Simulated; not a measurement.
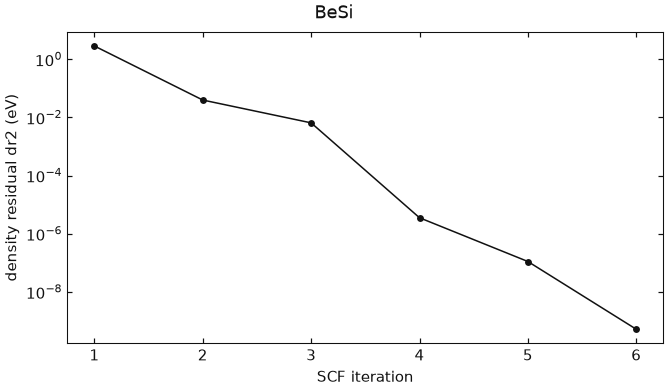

The plot shows the SCF iterations of a calculation: density residual dr2. The starting density is a sum of atomic densities corrected by a trained network.

BeSi (2 atoms in the cell), run with an electronic-structure code.

```
crystal:
  lattice:
    - [2.495568044, 0.0, 0.0]
    - [-1.247784022, 2.161225323, 0.0]
    - [0.0, 0.0, 4.8331463376]
  atoms:
    - { symbol: Be, position: [0.0, 0.0, 0.0] }
    - { symbol: Si, position: [0.0, 0.0, 0.5] }
basis:
  ecutwfc: 420
kpoints:
  mp_grid: { grid: [1, 1, 1] }
hamiltonian:
  xc: pbe
scf:
  occupations: { method: gaussian, width: 0.1 }
  max_iter: 100
output:
  forces: true
  eigenvalues: true
  stress: true
```

Run as:
```bash
dft run input.yaml --threads 1 --pin off --max-ram 2048MiB --backend cpu --events-out ev --progress --plain --runs-dir out
```

> Was self-consistency reached?

Converged, in 6 iterations. The residual falls at every step.

> Is anything amiss with this input?

The input holds a fault (one k-point for a small cell). The SCF closed all the same, which doesn't make the results meaningful for the real system.

Timing: the run behind this (2 atoms in its input) took 0.37 s on one thread of Arm Neoverse V1, with a peak memory of 0.23 GiB. The host was shared, and the program was a development build.
